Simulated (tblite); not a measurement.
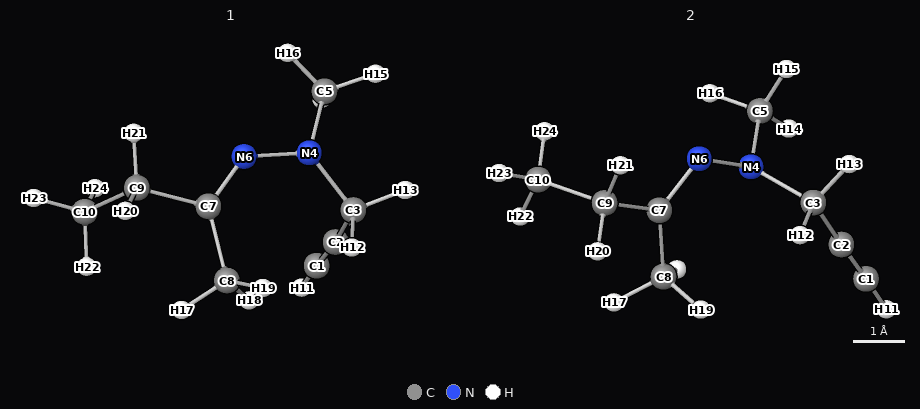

Two geometries of C8H14N2, drawn at one scale. One is the start of a relaxation, the other its converged end. Style: ball-and-stick. Shown at a tilt.

These are results of GFN2-xTB geometry optimisation, gas phase in tblite 0.8.0, not measurements. 

### Which of the two is the end point?

Structure 1 is the relaxed one. The atom that moves furthest after the best rigid fit is H11 (2.60 Å). By element the largest moves are H 2.60 Å, C 1.88 Å, N 0.69 Å. Near-neighbour distances that change, for instance: N4–N6 1.379 → 1.334 Å, N6–C7 1.297 → 1.267 Å, C3–N4 1.485 → 1.460 Å, C2–C3 1.468 → 1.454 Å. Bond angles that change, for instance: N4–N6–C7 117.1° → 131.1°, C3–N4–N6 117.5° → 126.2°, N6–C7–C8 124.9° → 130.0°. Over 232 geometry steps the energy falls by 0.478 eV. The run took 2.3 s on 1 thread of Arm Neoverse V1, on a shared host.
